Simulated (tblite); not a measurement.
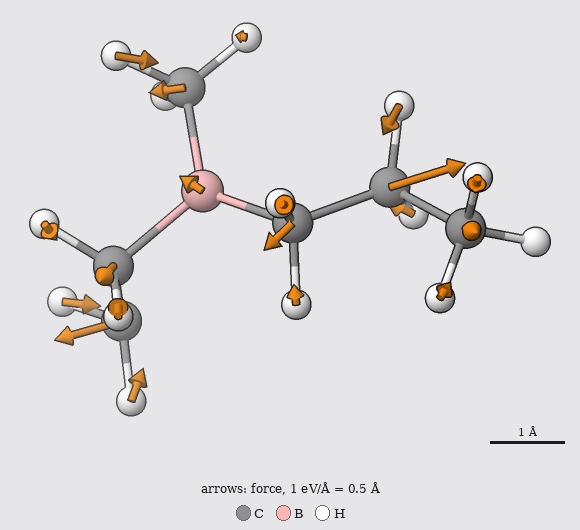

Starting geometry of C6H14B (multiplicity 2) with the computed forces as orange arrows. Style: ball-and-stick. Shown at a tilt.

Level of theory: GFN2-xTB geometry optimisation, gas phase in tblite. 

Q: Is this structure relaxed? If not, where do the atoms go?

A: It isn't relaxed: the largest force vector, on a C atom, is 2.35 eV/Å. The final displacements have little in common with the starting forces (cosine between the two patterns 0.19). An H atom moves most after the best rigid fit: 1.23 Å. Largest moves by element: H 1.23 Å, C 0.69 Å, B 0.20 Å. Some distances before and after: B–C 2.479 → 1.698 Å, B–C 1.594 → 1.695 Å, C–H 1.135 → 1.079 Å, C–C 1.490 → 1.439 Å. Among the angles between lasting bonds that change: C–C–B 107.0° → 65.0°, H–C–H 105.1° → 114.9°, C–B–C 127.1° → 119.9°. Groups turn about B–C by about 35°, C–C by about 30°, B–C by about 25°. The energy falls by 126.5 kJ/mol in 180 geometry steps. Cost: 1.2 s on 1 thread of Arm Neoverse V1 (shared host).
